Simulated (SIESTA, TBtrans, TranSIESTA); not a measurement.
# Pb(111) with the stacking steps - + + -: electron transport, part 4 of 4

Which level of theory is enough for the transmission of Pb(111) with the stacking steps - + + -? The current runs along the third cell vector; the first and last atoms are layers of the leads.

SIESTA 5.4.2, TranSIESTA 5.4.2 and TBtrans 5.4.2; PBE, numerical atomic orbitals (DZP), PseudoDojo norm-conserving files converted to PSML; other levels are named step by step (the session's first sound run).

So far, transmission at the Fermi level: step 4 (T(E) at 0 V, case PBE, DZP) 1.06; step 6 (T(E) at 0 V, case basis TZP, energy shift 0.002 Ry) 1.04; step 8 (T(E) at 0 V, case basis SZ) 1.10; step 10 (T(E) at 0 V, case periodic cell) 1.05; step 12 (transmission at zero bias, case basis SZP) 1.07.

## (15) The junction at zero bias, case PBE0 asked for

This step: PBE0 asked for; the program keeps three quarters of PBE exchange and adds no exact exchange, numerical atomic orbitals (DZP), PseudoDojo norm-conserving files converted to PSML; open system by non-equilibrium Green functions (TranSIESTA 5.4.2).

System of this step: Pb(111) with the stacking steps - + + -. The cell holds 16 atoms: 16 Pb. Cell: a = 3.557 Å, b = 3.557 Å, c = 46.465 Å, α = 90.0°, β = 90.0°, γ = 60.0°. Regions: left electrode layer, 3 atoms (3 Pb); scattering region, 10 atoms (10 Pb); right electrode layer, 3 atoms (3 Pb). The structure's axis is c.

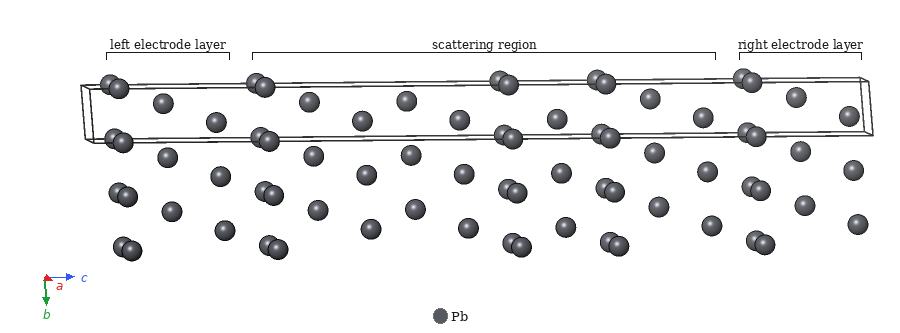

The cell of this step (lead dark grey). 1×3×1 cells are drawn. Some periodic images of atoms are drawn too.

Changed here: PBE0 asked for. The pseudopotentials stay those of the first functional, a mismatch that the program tolerates. The electrode was run again at this level first.

DEV.fdf

```
SystemLabel DEV
NumberOfAtoms 16
NumberOfSpecies 1
%block ChemicalSpeciesLabel
  1 82 Pb
%endblock ChemicalSpeciesLabel
LatticeConstant 1.0 Ang
%block LatticeVectors
  3.556747 0.000000 0.000000
  1.778374 3.080233 0.000000
  0.000000 0.000000 46.465150
%endblock LatticeVectors
AtomicCoordinatesFormat Ang
%block AtomicCoordinatesAndAtomicSpecies
  0.000000 0.000000 1.452036 1
  1.778374 1.026744 4.356108 1
  3.556747 2.053489 7.260180 1
  0.000000 0.000000 10.164251 1
  1.778374 1.026744 13.068323 1
  3.556747 2.053489 15.972395 1
  1.778374 1.026744 18.876467 1
  3.556747 2.053489 21.780539 1
  0.000000 0.000000 24.684611 1
  3.556747 2.053489 27.588683 1
  0.000000 0.000000 30.492754 1
  1.778374 1.026744 33.396826 1
  3.556747 2.053489 36.300898 1
  0.000000 0.000000 39.204970 1
  1.778374 1.026744 42.109042 1
  3.556747 2.053489 45.013114 1
%endblock AtomicCoordinatesAndAtomicSpecies
XC.Functional GGA
XC.Authors PBE0
PAO.BasisSize DZP
PAO.EnergyShift 0.01 Ry
PAO.SplitNorm 0.15
Mesh.Cutoff 250 Ry
ElectronicTemperature 300 K
Spin non-polarized
MaxSCFIterations 50
SCF.MustConverge true
SCF.DM.Tolerance 0.002
SCF.H.Tolerance 0.03 eV
TS.SCF.DM.Tolerance 0.0001
TS.SCF.H.Tolerance 2.205e-04 Ry
SCF.Mixer.Method Pulay
SCF.Mixer.Weight 0.05
SCF.Mixer.History 10
WriteMullikenPop 1
%block kgrid.MonkhorstPack
  8 0 0 0.0
  0 8 0 0.0
  0 0 2 0.0
%endblock kgrid.MonkhorstPack
%block TS.Elecs
  Left
  Right
%endblock TS.Elecs
%block TS.Elec.Left
  HS ELEC.TSHS
  DM-init bulk
  chemical-potential Left
  semi-inf-direction -A3
  electrode-position 1
  bulk true
  Eta 0.0001 eV
  Out-of-core true
  tbt.Out-of-core false
%endblock TS.Elec.Left
%block TS.Elec.Right
  HS ELEC.TSHS
  DM-init bulk
  chemical-potential Right
  semi-inf-direction +A3
  electrode-position end -1
  bulk true
  Eta 0.0001 eV
  Out-of-core true
  tbt.Out-of-core false
%endblock TS.Elec.Right
%block TS.ChemPots
  Left
  Right
%endblock TS.ChemPots
%block TS.ChemPot.Left
  mu V/2
  contour.eq
    begin
      C-Left
      T-Left
    end
%endblock TS.ChemPot.Left
%block TS.Contour.C-Left
  part circle
  from -40.0 eV + V/2 to -10 kT + V/2
  points 25
  method g-legendre
%endblock TS.Contour.C-Left
%block TS.Contour.T-Left
  part tail
  from prev to inf
  points 10
  method g-fermi
%endblock TS.Contour.T-Left
%block TS.ChemPot.Right
  mu -V/2
  contour.eq
    begin
      C-Right
      T-Right
    end
%endblock TS.ChemPot.Right
%block TS.Contour.C-Right
  part circle
  from -40.0 eV - V/2 to -10 kT - V/2
  points 25
  method g-legendre
%endblock TS.Contour.C-Right
%block TS.Contour.T-Right
  part tail
  from prev to inf
  points 10
  method g-fermi
%endblock TS.Contour.T-Right
TS.Elecs.Neglect.Principal true
TS.Contours.Eq.Pole 2.5 eV
%block TS.Contours.nEq
  neq
%endblock TS.Contours.nEq
%block TS.Contour.nEq.neq
  part line
  from -|V|/2 - 5 kT to |V|/2 + 5 kT
  delta 0.02 eV
  method mid-rule
%endblock TS.Contour.nEq.neq
Diag.ParallelOverK true
SaveElectrostaticPotential true
DM.UseSaveDM true
SolutionMethod transiesta
TS.Voltage 0 eV
TS.SCF.dQ.Converge false
TS.Contours.nEq.Eta 0.005 eV
```

Run with:

```bash
OMP_NUM_THREADS=1 mpirun -n 4 siesta DEV.fdf > dzp.v0.scf0.out
```

The program printed:

```text
[set-up: chosen lines alone; mixer, timer, moment and ruler lines and repeats of a warning are left out throughout]
                           *  WELCOME TO SIESTA  *
reinit: Reading from file DEV.fdf
reinit: System Label: DEV
Semicore shell(s) with 10 electrons included in the valence for Pb
# WARNING: This information might be incomplete!
siesta: System type = bulk
initatomlists: Number of atoms, orbitals, and projectors:     16   288   288
redata: Spin configuration                          = none
redata: Mesh Cutoff                                 =   250.0000 Ry
redata: Max. number of SCF Iter                     =       50
Total number of electrons:   224.000000
siesta: k-grid: Number of k-points = 77
Electrode: Left has very few k-points in the semi-infinite direction, at least 20 is recommended.
ts: Voltage                                         =    0.0000 Volts
ts: Electronic temperature                          =  300.000000 K
ts: Solution method                                 =    BTD
ts:           >> Electrodes <<
ts: >> Left
ts:   Semi-infinite direction for electrode         = negative wrt. E3
ts:   Chemical shift                                =    0.000000 eV
ts:   Electronic temperature                        =  300.000000 K
ts:   Bulk H, S in electrode region                 =    T
ts: >> Right
ts:   Semi-infinite direction for electrode         = positive wrt. E3
ts:   Chemical shift                                =    0.000000 eV
ts:   Electronic temperature                        =  300.000000 K
ts:   Bulk H, S in electrode region                 =    T
ts:            >> Residual contour <<
ts:    Number of poles                              =   16
ts:          >> Equilibrium contour <<
 Left principal cell is perfect!
 Right principal cell is perfect!
Attempting to read DM, EDM from TSDE file... Failed...
Attempting to read DM from file... Failed...
transiesta: Initialization run using siesta
InitMesh: MESH = 30 x 30 x 450 = 405000
InitMesh: Mesh cutoff (required, used) =   250.000   259.222 Ry
[...]
iscf     Eharris(eV)        E_KS(eV)     FreeEng(eV)     dDmax    Ef(eV) dHmax(eV)
   scf:    1   -28601.035299   -28591.907550   -28591.929081  0.738267 -0.627777  6.420004
   scf:    2   -28575.352012   -28587.757860   -28587.778230  0.093025 -0.566129 49.847965
   scf:    3   -28596.089851   -28592.831653   -28592.851834  0.015312 -0.648013 26.087905
   scf:    4   -28606.477763   -28600.599980   -28600.618774  0.224338 -1.100065  5.596400
   scf:    5   -28606.171450   -28603.923367   -28603.941305  0.258257 -1.716598  1.155087
   scf:    6   -28603.945326   -28603.943082   -28603.961105  0.017310 -1.746560  0.341384
   scf:    7   -28603.942132   -28603.943816   -28603.961819  0.002978 -1.745243  0.241794
   scf:    8   -28603.944126   -28603.944165   -28603.962168  0.000430 -1.746385  0.124325
   scf:    9   -28603.941390   -28603.943582   -28603.961605  0.003513 -1.751418  0.298946
   scf:   10   -28603.944248   -28603.944501   -28603.962496  0.003516 -1.750054  0.065395
   scf:   11   -28603.944635   -28603.944574   -28603.962566  0.000197 -1.751038  0.035459
   scf:   12   -28603.944661   -28603.944639   -28603.962624  0.000464 -1.753696  0.036332
   scf:   13   -28603.944684   -28603.944668   -28603.962642  0.000517 -1.759000  0.073444
   scf:   14   -28603.944707   -28603.944696   -28603.962667  0.000412 -1.759115  0.007762
SCF Convergence by DM+H criterion
max |DM_out - DM_in|         :     0.0004119854
max |H_out - H_in|      (eV) :     0.0077623730
SCF cycle converged after 14 iterations
[...]
*  WELCOME TO TRANSIESTA  *
[...]
transiesta: Initializing bulk DM in electrodes.
[...]
transiesta: Charge distribution, target =    224.00000
Total charge                  [Q]  :    223.99675
Device                        [D]  :    139.58097
Left                          [E1] :    41.57688
Left                 / device [C1] :     0.42135
Right                         [E2] :    41.57688
Right                / device [C2] :     0.41755
Other                         [O]  :      0.42312
Excess charge                [dQ]  : -3.25369E-03
ts-q:         D        E1        C1        E2        C2         dQ
ts-q:   139.695    41.577     0.553    41.577     0.523  0.349E+00
[...]
iscf     Eharris(eV)        E_KS(eV)     FreeEng(eV)     dDmax    Ef(eV) dHmax(eV)
ts-scf:    1   -31810.239557   -31808.390805   -31808.390805  0.068453 -1.759115  5.095124
ts-q:   142.400    41.577    -6.914    41.577    -0.209 -0.515E+01
ts-scf:    2   -29636.252778   -30969.354891   -30969.354891  3.206178 -1.759115239.604341
ts-q:   141.024    41.577     0.284    41.577    -4.558 -0.367E+01
ts-scf:    3   -30196.755808   -31352.884104   -31352.884104  3.320178 -1.759115175.999742
ts-q:   139.558    41.577    -0.231    41.577    -0.261 -0.136E+01
ts-scf:    4   -31840.324765   -31779.972419   -31779.972419  1.922032 -1.759115 39.669258
ts-q:   139.537    41.577     0.345    41.577     0.382 -0.159E+00
[... further lines left out ...]
ts-q:   139.580    41.577     0.424    41.577     0.418 -0.165E-02
ts-scf:   10   -31806.651026   -31806.587676   -31806.587676  0.002441 -1.759115  0.140140
ts-q:   139.581    41.577     0.424    41.577     0.421  0.270E-02
ts-scf:   11   -31806.648944   -31806.617002   -31806.617002  0.001154 -1.759115  0.080624
ts-q:   139.581    41.577     0.423    41.577     0.420  0.109E-02
ts-scf:   12   -31806.590468   -31806.604305   -31806.604305  0.000349 -1.759115  0.089496
ts-q:   139.582    41.577     0.423    41.577     0.421  0.308E-02
ts-scf:   13   -31806.624153   -31806.613573   -31806.613573  0.000378 -1.759115  0.147653
ts-q:   139.582    41.577     0.424    41.577     0.420  0.253E-02
ts-scf:   14   -31806.613614   -31806.613909   -31806.613909  0.000669 -1.759115  0.016629
ts-q:   139.582    41.577     0.424    41.577     0.420  0.288E-02
ts-scf:   15   -31806.619199   -31806.616431   -31806.616431  0.000289 -1.759115  0.007618
ts-q:   139.582    41.577     0.424    41.577     0.420  0.300E-02
ts-scf:   16   -31806.619563   -31806.617956   -31806.617956  0.000073 -1.759115  0.011845
ts-q:   139.582    41.577     0.424    41.577     0.420  0.312E-02
ts-scf:   17   -31806.622789   -31806.620331   -31806.620331  0.000063 -1.759115  0.008941
ts-q:   139.582    41.577     0.424    41.577     0.420  0.310E-02
ts-scf:   18   -31806.621038   -31806.620691   -31806.620691  0.000024 -1.759115  0.006042
ts-q:   139.582    41.577     0.424    41.577     0.420  0.313E-02
ts-scf:   19   -31806.621360   -31806.621015   -31806.621015  0.000013 -1.759115  0.004833
ts-q:   139.582    41.577     0.424    41.577     0.420  0.308E-02
ts-scf:   20   -31806.619926   -31806.620487   -31806.620487  0.000020 -1.759115  0.003278
ts-q:   139.582    41.577     0.424    41.577     0.420  0.307E-02
ts-scf:   21   -31806.619740   -31806.620119   -31806.620119  0.000016 -1.759115  0.002288
SCF Convergence by DM+H criterion
max |DM_out - DM_in|         :     0.0000155565
max |H_out - H_in|      (eV) :     0.0022883928
     Q(TS) - Q(dev)          :     0.0030650647
SCF cycle converged after 21 iterations
[...]
siesta: E_KS(eV) =           -28603.9823
[...]
Max    0.156750    constrained
[...]
Max    0.156750    constrained
[...]
transiesta: Charge distribution, target =    224.00000
Total charge                  [Q]  :    224.00307
Device                        [D]  :    139.58162
Left                          [E1] :    41.57688
Left                 / device [C1] :     0.42434
Right                         [E2] :    41.57688
Right                / device [C2] :     0.42023
Other                         [O]  :      0.42312
Excess charge                [dQ]  :  3.06506E-03
[...]
siesta: Final energy (eV):
siesta:  Band Struct. =   -3040.395873
siesta:       Kinetic =   14645.577089
siesta:       Hartree =    5243.907709
siesta:         Edftu =       0.000000
siesta:       Eso     =       0.000000
siesta:    Ext. field =       0.000000
siesta:         Exch. =   -6057.788043
siesta:         Corr. =    -555.501793
siesta:     Bulk bias =       0.000000
siesta:   Exch.-corr. =   -6613.289836
siesta:  Ion-electron =  -24429.854670
siesta:       Ion-ion =  -17450.322604
siesta:       Ekinion =       0.000000
siesta: D3 dispersion =       0.000000
siesta:         Total =  -28603.982311
ts:         E-dN  =       0.000000
ts:     Band Stru =   -1901.202216
ts:       Kinetic =    9156.712324
ts:      Ion-elec =  -22143.627712
ts:         Total =  -31806.620119
siesta:         Fermi =      -1.759115
siesta: Atomic forces (eV/Ang):
siesta:      1    0.000000    0.000000    0.000001
siesta:      2   -0.000000    0.000001   -0.006501
siesta:      3   -0.000002   -0.000002   -0.080350
siesta:      4   -0.000000   -0.000000    0.030384
siesta:      5   -0.000001   -0.000000   -0.094033
siesta:      6    0.000002    0.000000   -0.087416
siesta:      7   -0.000001    0.000000    0.156750
siesta:      8    0.000001   -0.000001   -0.000672
siesta:      9    0.000000    0.000001   -0.156663
siesta:     10   -0.000001   -0.000001    0.086787
siesta:     11    0.000001    0.000001    0.094677
siesta:     12   -0.000001    0.000000   -0.046796
siesta:     13    0.000000   -0.000000    0.021453
siesta:     14    0.000003    0.000002    0.072026
siesta:     15   -0.000001    0.000001    0.009911
siesta:     16    0.000001   -0.000001    0.000221
siesta: ----------------------------------------
siesta:    Tot    0.000001    0.000000   -0.000221
[...]
WARNING: BASIS_ENTHALPY and BASIS_HARRIS_ENTHALPY files are deprecated. They will be removed in future releases.
[...]
Mulliken Atomic Populations:
Atom #   charge [q] valence [e]  Species
     1    -0.000000   14.000000  Pb
     2    -0.000065   14.000065  Pb
     3    -0.000545   14.000545  Pb
     4    -0.000884   14.000884  Pb
     5    -0.004679   14.004679  Pb
     6     0.005418   13.994582  Pb
     7     0.003910   13.996090  Pb
     8    -0.009112   14.009112  Pb
     9     0.003902   13.996098  Pb
    10     0.005377   13.994623  Pb
    11    -0.004700   14.004700  Pb
    12    -0.001088   14.001088  Pb
    13    -0.002045   14.002045  Pb
    14     0.001480   13.998520  Pb
    15    -0.000033   14.000033  Pb
    16     0.000000   14.000000  Pb
--------------------
 Total    -0.003065
[...]
Job completed
Job completed
```

It took 2.8 min on 4 MPI ranks of Arm Neoverse N1, shared host; peak memory 0.96 GiB.

The run finished; it serves as a test, and its numbers are not taken as the result.

The two runs compared:

```csv
quantity,this run,sound run,difference
excess charge of the open region (e),0.00307,1.540e-4,0.00292
```

## (16) Transmission at zero bias, case PBE0 asked for

This step: PBE0 asked for; the program keeps three quarters of PBE exchange and adds no exact exchange, numerical atomic orbitals (DZP), PseudoDojo norm-conserving files converted to PSML; open system by non-equilibrium Green functions (TBtrans 5.4.2).

TBT.fdf

```
TS.Voltage 0 eV
%block TBT.k
  14 0 0 0.0
  0 14 0 0.0
  0 0 1 0.0
%endblock TBT.k
%block TBT.Contour.line
  from -1.02 eV to 1.02 eV
  delta 0.04 eV
  method mid-rule
%endblock TBT.Contour.line
TBT.T.Bulk true
TBT.DOS.Gf true
TBT.T.Eig 0
TBT.Elecs.Eta 0.0001 eV
%include DEV.fdf
```

Run with:

```bash
OMP_NUM_THREADS=1 mpirun -n 4 tbtrans TBT.fdf > dzp.v0.tbt0.out
```

The program printed:

```text
[set-up: chosen lines alone; mixer, timer, moment and ruler lines and repeats of a warning are left out throughout]
                           *  WELCOME TO TBtrans  *
reinit: Reading from file TBT.fdf
reinit: System Label: DEV
tbt: Number of transport k-points = 100
tbt: Electronic temperature (reference)             =  300.0000 K
tbt: No applied bias
tbt:           >> Electrodes <<
tbt: >> Left
tbt:   Chemical shift                               =    0.000000 eV
tbt:   Electronic temperature                       =  300.000000 K
tbt:   Electrode self-energy imaginary Eta          =  0.1000E-03 eV
tbt: >> Right
tbt:   Chemical shift                               =    0.000000 eV
tbt:   Electronic temperature                       =  300.000000 K
tbt:   Electrode self-energy imaginary Eta          =  0.1000E-03 eV
ts:              >> TBtrans contour <<
 Left principal cell is perfect!
 Right principal cell is perfect!
Region (10): [A]-device
  [ 4 -- 13 ]
  [ 1 -- 3 ]
  [ 4 -- 5 ]
  [ 14 -- 16 ]
  [ 12 -- 13 ]
Region (6): [TRI] device region
tbt: [memory] sum of electrode and sparse: 5.883 MB
tbt: Estimated file size of DEV.TBT.nc: 5.669 MB
[...]
Currents (ensure entire Fermi function window):
Left -> Right, V [V] / I [A]:  0.00000     V /  0.00000     A
Left -> Right, V [V] / P [W]:  0.00000     V /  0.00000     W
```

Elapsed: 48 s, on 4 MPI ranks; peak memory 0.2 GiB.

The run finished; it serves as a test, and its numbers are not taken as the result.

Side by side:

```csv
quantity,this run,sound run,difference
transmission at the Fermi level,1.0712,1.0621,0.00917
open channels of the lead,1.2901,1.2292,0.0609
conductance (G₀),1.0717,1.0379,0.0338
conductance per area (S/m²),7.580e14,7.341e14,2.4e13
```

## (17) Summary of results

- conductance, PBE, DZP: 1.04 G₀
- conductance, basis TZP, energy shift 0.002 Ry: 1.02 G₀
- conductance, basis SZ: 1.07 G₀
- conductance, periodic cell: 1.03 G₀
- conductance, basis SZP: 1.04 G₀

What this shows: The conductance is 1.04 G0 by PBE, DZP and spans 1.02 (basis TZP, energy shift 0.002 Ry) to 1.07 G0 (basis SZ) over the 5 levels of the ladder counted here; side tests aren't counted. So the choice moves it by 3.9 %; the share of each level's own lead channels that is reflected runs from 16 to 18 %. In the case PBE, DZP the junction passes 83 % of what the lead's channels allow. Among rungs that give a conductance the cost spans 2.7 to 51 core-minutes on shared hosts, where costs within about 30 % count as alike and the number of cycles enters too; among the ladder's rungs the cheapest within 10 % of the conductance by PBE, DZP is basis SZ, a match at the Fermi level that need not hold over the whole curve. The geometry stands as built, unrelaxed. The transverse mesh and the energy step were not refined, so the conductance is not shown to be converged. TranSIESTA warns that the electrodes have fewer than the 20 k-points along the current that it recommends. Spin-orbit coupling is left out. Of the session's 19 records, 4 are not shown: repeated electrode runs and relaxations, cycles of the same form as earlier ones, some side tests of settings, or summaries that rest on unsound runs.

[Logs are printed without paths, hosts, clocks, repeated set-up lines and the standing remarks that a program may print on its own settings, such as how far it seeks lower states.]

[Hosts, paths, dates, database ids (printed as entryN), source tags and the programs' standing remarks are cut or masked in the printed files.]

[The hand estimate by Mott's formula is printed only where it lies within 25 % of the full integral.]
